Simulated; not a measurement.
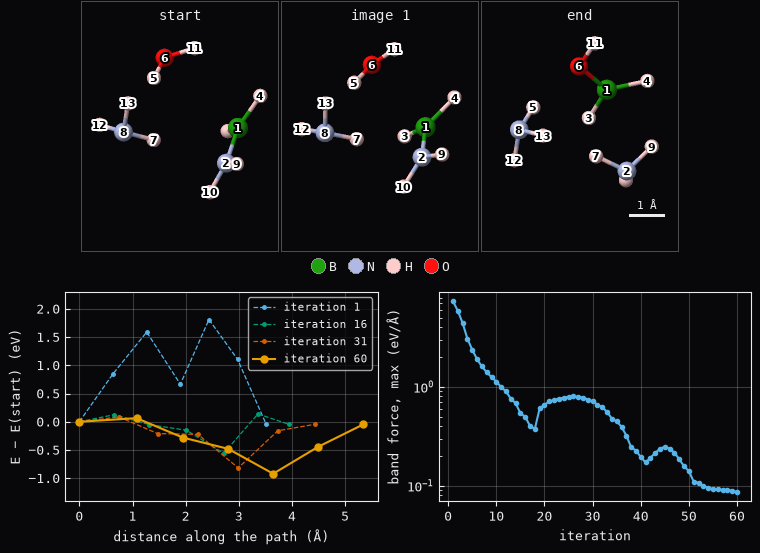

A nudged-elastic-band calculation for BN₂H₉O. Images are numbered from 0 (start) to 6 (end). The plot follows the band through its iterations. Style: ball-and-stick. Shown at a tilt.

Computed with RKS B3LYP/def2-SVP. Run with 5 movable images; climbing image; force threshold 0.03 eV/Å; iteration limit 60; optimiser FIRE; largest step 0.02 Å; starting path through a guess of the saddle point.

**How did the profile develop, and is the result final?**

The result isn't final. The band hadn't converged when the run stopped after 60 iterations. The largest component of the band force went from 7.3 to 0.087 eV/Å. The barrier read from it is provisional, though the highest image hardly moved in the last two iterations. The step length is far from the usual. The first iteration put the highest image at 1.81 eV. Relative to the start the highest point is image 1 at +0.06 eV and the end lies at −0.05 eV, but the profile dips to −0.92 eV at image 4 on the way, so there may be an intermediate minimum, or an end is no minimum.

The B3LYP/def2-SVP path search behind this (13 atoms in its input) lasted 11 min of wall time on 2 threads of Arm Neoverse V1, with a peak memory of 0.2 GiB. The host was shared, so the time is rough. The program was a development build.
